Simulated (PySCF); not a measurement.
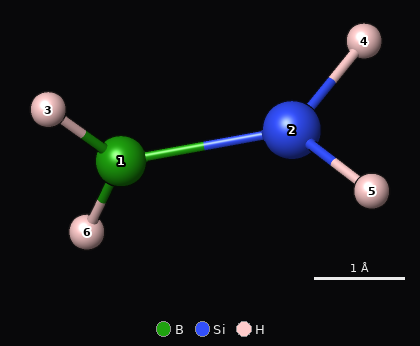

Figure 1. The structure as given in the input (ball-and-stick view, seen at a tilt; atoms are numbered from 1 in the order of the input).

Geometry relaxation, with input and output: BSiH$_{4}$ (charge +1)

The run: geometry relaxation of BSiH$_{4}$, charge +1, SMILES B[SiH2+]. Method and program: PBE0-D3(BJ)/def2-SVP geometry optimisation, gas phase (PySCF 2.14.0).

**What the program printed**
```
step   0  E = -316.08579710  max force = 0.017082
step   1  E = -316.08892623  max force = 0.002706
step   2  E = -316.08910007  max force = 0.000997
step   3  E = -316.08910428  max force = 0.000113
optimisation converged
```

**Trajectory as extended XYZ (Å, eV, eV/Å), 4 frames, from step=0 to step=3**
```
6
Properties=species:S:1:pos:R:3:forces:R:3 step=0 energy=-8601.13264
B     0.4009   -0.7509   -0.4779   -0.0657   0.0469   0.0329
Si   -0.9283    0.3816    0.3852   -0.4180   0.3514   0.2756
H     1.5437   -0.6103   -0.2728    0.8784   0.2669   0.2960
H    -1.5924    0.1145    1.6674   -0.0025  -0.3338   0.3463
H    -1.4466    1.6569   -0.1254    0.0547   0.2918  -0.3849
H     0.0899   -1.5990   -1.2214   -0.4467  -0.6232  -0.5659
6
Properties=species:S:1:pos:R:3:forces:R:3 step=1 energy=-8601.21779
B     0.3967   -0.7464   -0.4727    0.0557  -0.0463  -0.0325
Si   -0.9619    0.4092    0.4071    0.1392  -0.1183  -0.0947
H     1.5652   -0.5710   -0.2329   -0.0240   0.0252   0.0199
H    -1.5615    0.0282    1.7110   -0.0661   0.0878   0.0128
H    -1.4061    1.6790   -0.2217   -0.0734   0.0303   0.0802
H     0.0362   -1.6080   -1.2350   -0.0314   0.0214   0.0143
6
Properties=species:S:1:pos:R:3:forces:R:3 step=2 energy=-8601.22252
B     0.4068   -0.7541   -0.4792    0.0513  -0.0422  -0.0338
Si   -0.9525    0.4011    0.4003   -0.0253   0.0211   0.0180
H     1.5734   -0.5717   -0.2329   -0.0374   0.0020  -0.0008
H    -1.5722    0.0515    1.7058    0.0058   0.0028  -0.0122
H    -1.4235    1.6779   -0.1981    0.0042  -0.0118   0.0046
H     0.0372   -1.6131   -1.2409    0.0015   0.0281   0.0242
6
Properties=species:S:1:pos:R:3:forces:R:3 step=3 energy=-8601.22263
B     0.4088   -0.7543   -0.4801    0.0058  -0.0041  -0.0023
Si   -0.9527    0.4004    0.4006   -0.0043   0.0027   0.0016
H     1.5731   -0.5698   -0.2322   -0.0006   0.0015   0.0008
H    -1.5725    0.0506    1.7052    0.0005  -0.0006   0.0003
H    -1.4250    1.6761   -0.1977    0.0001   0.0002  -0.0002
H     0.0374   -1.6114   -1.2408   -0.0016   0.0003  -0.0003
```

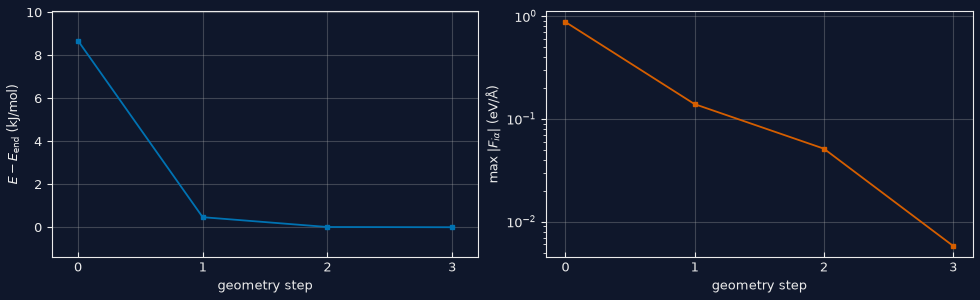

Figure 2. Progress of the relaxation, step by step (steps are counted from 0).

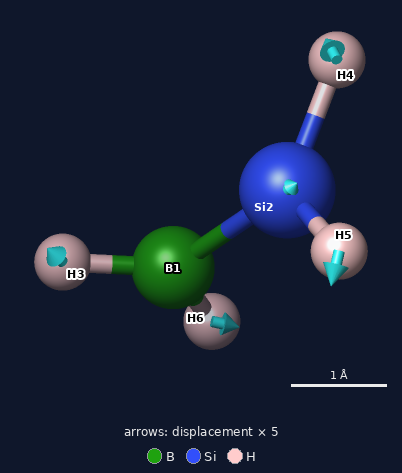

Figure 3. The starting structure with the displacements as teal arrows, magnified 5 times (ball-and-stick view, seen at a tilt). The two geometries are laid on each other by the best rigid fit. The largest move after the best rigid fit is that of H5, 0.077 Å. By element the largest moves are H 0.077 Å, Si 0.035 Å, B 0.008 Å. Among the contacts that change: B1–Si2 1.948 → 1.991 Å, B1–H3 1.170 → 1.205 Å, Si2–H4 1.468 → 1.486 Å. Among the angles that change: H4–Si2–H5 107.6° → 115.0°, H3–B1–H6 117.3° → 122.5°, B1–Si2–H4 126.1° → 122.5°. After 3 geometry steps the energy has fallen by 8.68 kJ/mol. The largest force component goes from 0.88 to 0.0058 eV/Å. (Atoms are counted from 1 in the order of the input.)

The run was set up as follows.

**The input**
```
{"job": {"xc": "PBE0", "basis": "def2-SVP", "d3": "d3bj", "grid": 1, "kind": "geom"}, "charge": 1, "multiplicity": 1}
B      0.400883    -0.750923    -0.477952
Si    -0.928326     0.381628     0.385252
H      1.543744    -0.610297    -0.272843
H     -1.592421     0.114536     1.667402
H     -1.446610     1.656876    -0.125406
H      0.089899    -1.598990    -1.221453
```

The first line tells a small driver script what to run in PySCF; the rest is the geometry in Å.

Launched with:
```bash
OMP_NUM_THREADS=1 python <driver script> task.json out
```

**Summary**

```json
{"quantity": "outcome", "value": "converged"}
{"quantity": "total energy", "value": "−316.089104 hartree"}
{"quantity": "point group", "value": "C2v"}
{"quantity": "hardware", "value": "1 CPU thread, shared host"}
{"quantity": "wall time", "value": "1.8 s"}
{"quantity": "peak memory", "value": "0.36 GiB"}
```

Hardware used: one thread of Arm Neoverse V2. The machine was shared with other jobs.
